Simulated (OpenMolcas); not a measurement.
## InClF2: single-point calculation (part 1 of 3)

- system: InClF2
- method: CASSCF/ANO-RCC-VDZ, DKH2 (OpenMolcas 26.06)

The geometry comes from this level: PBE0-D4/def2-TZVP.

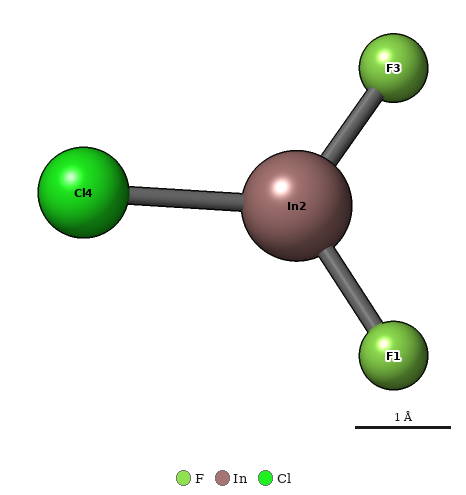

Fig. 1: The input geometry (ball-and-stick view, seen at a tilt; atoms are numbered from 1 in the order of the input). Sticks mark near contacts.

### The input
```
* ClF2In CASSCF
>>> EXPORT MOLCAS_PRINT=2
&gateway
coord
4
angstrom
F        0.588200       0.614600       1.749600
In       0.046700      -0.040500       0.025100
F        0.831500      -1.720700      -0.482100
Cl      -1.410900       1.086300      -1.312800
basis=ANO-RCC-MB
group=NoSym
&seward
&rasscf
fileorb=$CurrDir/step1.ScfOrb
alter=2
1 36 40
1 38 42
spin=1
nactel=6 0 0
inactive=39
ras2=4
orblisting=Nothing
>>> COPY $Project.RunFile RUNFIL1
>>> COPY $Project.RasOrb INPORB
&gateway
coord
4
angstrom
F        0.588200       0.614600       1.749600
In       0.046700      -0.040500       0.025100
F        0.831500      -1.720700      -0.482100
Cl      -1.410900       1.086300      -1.312800
basis=ANO-RCC-VDZ
group=NoSym
&seward
>>> COPY $Project.RunFile RUNFIL2
&expbas
&rasscf
fileorb=$Project.ExpOrb
spin=1
nactel=6 0 0
inactive=39
ras2=4
orblisting=Nothing
orbappear=Compact
```

Launch command:
```bash
export MOLCAS_MEM=1860
pymolcas step2.input > step2.log
```

### The program's output
```
--- Start Module: gateway ---

                                              &GATEWAY

                       available to each process: 1.9 GB of memory, 1 thread

++    Symmetry information:
      ---------------------

                    Character Table for C1

                             E
                    a        1  x, y, xy, Rz, z, xz, Ry, yz, Rx, I
--

++    Basis set information:
      ----------------------

      Basis set label: F.ANO-RCC...2S1P.

      Electronic valence basis set:
      ------------------
      Associated Effective Charge   9.000000 au
      Associated Actual Charge      9.000000 au
      Nuclear Model: Point charge

      Shell  nPrim  nBasis  Cartesian Spherical Contaminant
         s      14       2        X
         p       9       1        X

      Basis set label: IN.ANO-RCC...5S4P2D.

      Electronic valence basis set:
      ------------------
      Associated Effective Charge  49.000000 au
      Associated Actual Charge     49.000000 au
      Nuclear Model: Point charge

      Shell  nPrim  nBasis  Cartesian Spherical Contaminant
         s      22       5        X
         p      19       4        X
         d      13       2                 X

      Basis set label: F.ANO-RCC...2S1P.

      Electronic valence basis set:
      ------------------
      Associated Effective Charge   9.000000 au
      Associated Actual Charge      9.000000 au
      Nuclear Model: Point charge

      Shell  nPrim  nBasis  Cartesian Spherical Contaminant
         s      14       2        X
         p       9       1        X

      Basis set label: CL.ANO-RCC...3S2P.

      Electronic valence basis set:
      ------------------
      Associated Effective Charge  17.000000 au
      Associated Actual Charge     17.000000 au
      Nuclear Model: Point charge

      Shell  nPrim  nBasis  Cartesian Spherical Contaminant
         s      17       3        X
         p      12       2        X
--

++    Molecular structure info:
      -------------------------

                    ************************************************
                    **** Cartesian Coordinates / bohr, angstrom ****
                    ************************************************

     Center  Label                x              y              z                     x              y              z
        1      F1               1.111537       1.161426       3.306265              0.588200       0.614600       1.749600
        2      IN2              0.088250      -0.076534       0.047432              0.046700      -0.040500       0.025100
        3      F3               1.571307      -3.251652      -0.911037              0.831500      -1.720700      -0.482100
        4      CL4             -2.666215       2.052809      -2.480832             -1.410900       1.086300      -1.312800

                    ***************************************
                    *    InterNuclear Distances / bohr    *
                    ***************************************

               1 F1            2 IN2           3 F3            4 CL4
    1 F1       0.000000
    2 IN2      3.633132        0.000000
    3 F3       6.121460        3.633111        0.000000
    4 CL4      6.968247        4.302709        6.968368        0.000000

                    *******************************************
                    *    InterNuclear Distances / angstrom    *
                    *******************************************

               1 F1            2 IN2           3 F3            4 CL4
    1 F1       0.000000
    2 IN2      1.922571        0.000000
    3 F3       3.239337        1.922559        0.000000
    4 CL4      3.687438        2.276895        3.687502        0.000000
--

            Nuclear Potential Energy            493.51066054 au

--- Stop Module: gateway /rc=_RC_ALL_IS_WELL_ ---

--- Start Module: seward ---

                                              &SEWARD

                       available to each process: 1.9 GB of memory, 1 thread

               SEWARD will generate:
                  Multipole Moment integrals up to order  2
                  Kinetic Energy integrals
                  Nuclear Attraction integrals (point charge)
                  One-Electron Hamiltonian integrals
                  Velocity integrals
                  Relativistic Douglas-Kroll-Hess integrals:
                    - Parametrization         : EXP
                    - DKH order of Hamiltonian: 2
                    - DKH order of Properties : 0
                         - multipole moment operators
                         - electric potential operators
                         - contact operators
                  Orbital angular momentum around ( -0.1710   0.1239  -0.1905 )
                  Velocity quadrupole around ( -0.1710   0.1239  -0.1905 )
                  Atomic mean-field integrals
                  Two-Electron Repulsion integrals

                   Integrals are discarded if absolute value <: 1.00E-14
                   Integral cutoff threshold is set to       <: 1.00E-16

            Nuclear Potential Energy            493.51066054 au

      Basis set specifications :
      Symmetry species         a
      Basis functions           46

--- Stop Module: seward /rc=_RC_ALL_IS_WELL_ ---
--- Module seward spent 4 seconds ---

--- Start Module: rasscf ---

                                              &RASSCF

                       available to each process: 1.9 GB of memory, 1 thread

      Header of the ONEINT file:
      --------------------------

      OrdInt status: non-squared

      Cartesian coordinates in angstrom:
      -----------------------------------------------------
      No.  Label        X            Y            Z
      -----------------------------------------------------
       1   F1         0.58820000   0.61460000   1.74960000
       2   IN2        0.04670000  -0.04050000   0.02510000
       3   F3         0.83150000  -1.72070000  -0.48210000
       4   CL4       -1.41090000   1.08630000  -1.31280000
      -----------------------------------------------------
      Nuclear repulsion energy =  493.51066054

++    Wave function specifications:
      -----------------------------

      Number of closed shell electrons          78
      Number of electrons in active shells       6
      Max number of holes in RAS1 space          0
      Max nr of electrons in RAS3 space          0
      Number of inactive orbitals               39
      Number of active orbitals                  4
      Number of secondary orbitals               3
      Spin quantum number                      0.0
      State symmetry                             1
--

++    Orbital specifications:
      -----------------------

      Symmetry species                           1
                                                 a
      Frozen orbitals                            0
      Inactive orbitals                         39
      Active orbitals                            4
      RAS1 orbitals                              0
      RAS2 orbitals                              4
      RAS3 orbitals                              0
      Secondary orbitals                         3
      Deleted orbitals                           0
      Number of basis functions                 46
--

++    CI expansion specifications:
      ----------------------------

      Number of CSFs                            10
      Number of spin combinations               10
      Number of determinants                    16
      Number of root(s) required                 1
      Root chosen for geometry opt.              1
      CI root used                               1

      highest root included in the CI            1
      max. size of the explicit Hamiltonian     10
--

++    Optimization specifications:
      ----------------------------

      RASSCF algorithm: Conventional
      Maximum number of macro iterations       200
      Maximum number of SX iterations          100
      Threshold for RASSCF energy            1.000E-08
      Threshold for max MO rotation          1.000E-01
      Threshold for max BLB element          1.000E-04
      Level shift parameter                  5.000E-01
      Make Quasi-Newton update
--

      The MO-coefficients are taken from the file:
      step1.ScfOrb
      Title: SCF orbitals

      Total molecular charge    0.00

      Molecular orbitals exchanged:
        In symmetry  1 :  36  40
        In symmetry  1 :  38  42

      ************************************************************************************************************************
      *                                            Wave function control section                                             *
      ************************************************************************************************************************

                                         RASSCF iterations: Energy and convergence statistics
                                         ----------------------------------------------------

          iter iter root      energy       change     param      element    value   shift minimum  type update hh:mm:ss
 Nr of preliminary CI iterations:   1
      Total energies have been shifted. Add                -6000.00 au
        1   1    8    1  -537.06279315    0.00E+00  -3.62E-02   34  44 1  2.31E-03*  0.00   0.00    SX    NO    0:00:00
        2   1    8    1  -537.06281194   -1.88E-05*  1.79E-02   27  45 1  2.89E-04*  0.00   0.00    SX    NO    0:00:00
        3   1    7    1  -537.06281439   -2.45E-06* -1.16E-02   34  44 1  3.17E-04*  0.00   0.00    SX    NO    0:00:00
        4   1    7    1  -537.06281587   -1.48E-06* -1.63E-02   39  45 1 -7.33E-05   0.00   0.00    SX    NO    0:00:00
        5   1    8    1  -537.06281866   -2.79E-06* -2.92E-01*  40  44 1  1.68E-04*  0.00   2.50    QN   YES    0:00:00
        6   1    9    1  -537.06282287   -4.21E-06* -1.58E-01*  40  44 1  2.50E-03*  0.00   0.38    SX   YES    0:00:00
        7   1   10    1  -537.06331556   -4.93E-04* -1.23E-01*  40  44 1  1.86E-03*  0.00   1.86    SX   YES    0:00:00
        8   1   11    1  -537.06378776   -4.72E-04* -1.10E-01*  40  44 1  1.93E-03*  0.00   2.50    LS   YES    0:00:00
        9   1   11    1  -537.06429015   -5.02E-04* -1.02E-01*  40  44 1  1.82E-03*  0.00   2.50    LS   YES    0:00:00
       10   1   11    1  -537.06480370   -5.14E-04* -3.00E-01*  34  44 1  2.39E-03*  0.00   2.50    QN   YES    0:00:00
       11   1   11    1  -537.06361540    1.19E-03*  2.98E-01*  34  44 1  2.37E-03*  0.00  -0.50    QN   YES    0:00:00
       12   1   12    1  -537.06451839   -9.03E-04*  1.40E-01*  34  44 1  4.02E-03*  0.00   1.78    LS   YES    0:00:00
       13   1   11    1  -537.06478564   -2.67E-04*  1.16E-01*  34  44 1  5.16E-03*  0.00   1.97    SX   YES    0:00:00
       14   1   11    1  -537.06559406   -8.08E-04*  1.04E-01*  34  44 1  3.38E-03*  0.00   2.50    LS   YES    0:00:00
       15   1   10    1  -537.06644652   -8.52E-04*  9.78E-02   31  43 1 -2.92E-03*  0.00   2.50    LS   YES    0:00:00
       16   1   11    1  -537.06735637   -9.10E-04* -1.90E-01*  31  43 1 -3.12E-03*  0.00   2.50    QN   YES    0:00:00
       17   1   11    1  -537.06571384    1.64E-03* -1.22E-01*  34  44 1  4.45E-03*  0.00  -0.50    LS   YES    0:00:00
       18   1   11    1  -537.06673877   -1.02E-03* -1.16E-01*  31  43 1 -3.03E-03*  0.00   2.50    LS   YES    0:00:00
       19   1   10    1  -537.06779022   -1.05E-03* -3.56E-01*  31  43 1 -3.16E-03*  0.00   2.50    QN   YES    0:00:00
       20   1   10    1  -537.06490781    2.88E-03* -3.62E-01*  34  44 1  5.77E-03*  0.00  -0.50    QN   YES    0:00:00
       21   1   10    1  -537.06789250   -2.98E-03* -3.64E-01*  31  43 1 -3.06E-03*  0.00   2.41    QN   YES    0:00:00
       22   1   27    1  -537.06991679   -2.02E-03*  1.77E-01*  40  44 1  6.87E-03*  0.00   1.13    QN   YES    0:00:00
       23   1   13    1  -537.06810831    1.81E-03*  2.61E-01*  31  43 1 -3.59E-03*  0.00  -0.50    QN   YES    0:00:00
       24   1   46    1  -537.06924144   -1.13E-03*  2.19E-01*  40  44 1  4.49E-03*  0.00   1.14    QN   YES    0:00:00
       25   1    8    1  -537.06709943    2.14E-03*  1.22E-01*  34  44 1  9.31E-03*  0.00  -0.50    LS   YES    0:00:00
       26   1   20    1  -537.06829088   -1.19E-03*  1.53E-01*  34  44 1  5.22E-03*  0.00   2.50    SX   YES    0:00:00
       27   1   16    1  -537.07097676   -2.69E-03*  8.80E-02   34  44 1  4.50E-03*  0.00   1.85    LS   YES    0:00:00
       28   1   15    1  -537.07186509   -8.88E-04*  8.39E-02   34  44 1  4.91E-03*  0.00   1.69    SX   YES    0:00:00
       29   1   15    1  -537.07281926   -9.54E-04*  8.66E-02   34  43 1 -4.08E-03*  0.00   2.50    LS   YES    0:00:00
       30   1   15    1  -537.07357597   -7.57E-04*  7.27E-02   34  43 1 -5.42E-03*  0.00   2.14    LS   YES    0:00:00
       31   1   16    1  -537.07398603   -4.10E-04* -1.76E-01*  34  43 1 -6.82E-03*  0.00   1.80    QN   YES    0:00:00
       32   1   15    1  -537.07162789    2.36E-03* -9.02E-02   27  45 1  1.30E-02*  0.00  -0.16    LS   YES    0:00:00
       33   1   18    1  -537.07326834   -1.64E-03* -7.72E-02   40  44 1  8.44E-03*  0.00   2.26    LS   YES    0:00:00
       34   1   16    1  -537.07394875   -6.80E-04*  9.67E-02   34  43 1 -6.21E-03*  0.00   1.45    QN   YES    0:00:00
       35   1   16    1  -537.07443152   -4.83E-04*  6.93E-02   34  43 1 -5.63E-03*  0.00   1.98    LS   YES    0:00:00
       36   1   17    1  -537.07458072   -1.49E-04*  5.22E-02   34  43 1 -5.06E-03*  0.00   1.38    QN   YES    0:00:00
       37   1   16    1  -537.07470870   -1.28E-04*  3.92E-02   34  43 1 -2.82E-03*  0.00   1.06    QN   YES    0:00:00
       38   1   15    1  -537.07474488   -3.62E-05* -9.99E-03   39  45 1  7.70E-04*  0.00   1.16    QN   YES    0:00:00
       39   1   13    1  -537.07474942   -4.55E-06* -8.43E-03   39  45 1  2.91E-04*  0.00   1.30    QN   YES    0:00:00
       40   1   12    1  -537.07475025   -8.28E-07* -5.09E-03   34  43 1  8.79E-05   0.00   1.09    QN   YES    0:00:00
       41   1   12    1  -537.07475039   -1.35E-07* -4.77E-03   39  45 1 -1.01E-04*  0.00   0.86    QN   YES    0:00:00
```

Run time: the OpenMolcas run behind this (4 atoms in its input) needed 20 s of wall time on one thread of AMD EPYC 7R43 (Zen 3). The host was shared with other jobs, which can slow a run.
